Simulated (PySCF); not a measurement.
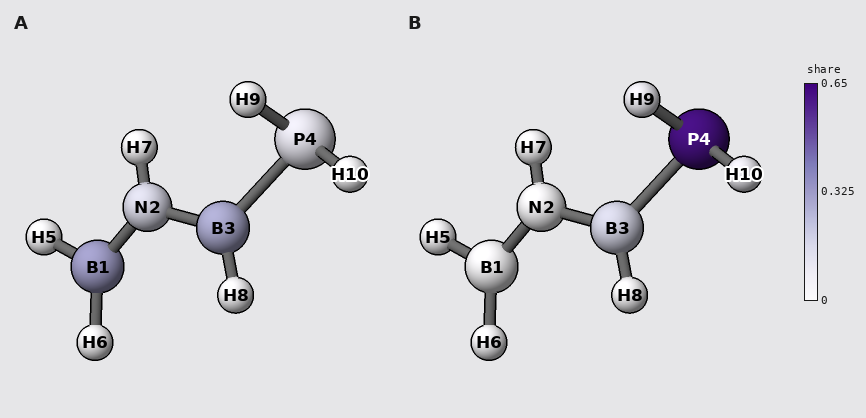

Each panel colours the atoms by their Löwdin share in one orbital (up to four of the largest shares; other atoms are shown as zero). Geometry: a frame of a GFN2-xTB molecular-dynamics simulation, not a minimum. Computed with PBE0/def2-SVPD (PySCF 2.14.0).

Question: The panels show the HOMO, LUMO, in some order. Which is which?

Answer: A: LUMO, −1.28 eV; B1 0.31, B3 0.28, N2 0.14, P4 0.10
B: HOMO, −7.52 eV; P4 0.61, B3 0.16, H10 0.06, H9 0.06

Timing: the TDDFT PBE0/def2-SVPD run behind this (10 atoms in its input) needed 5.7 s on one thread of Arm Neoverse V2, with a peak memory of 0.57 GiB. The host was shared with other jobs.
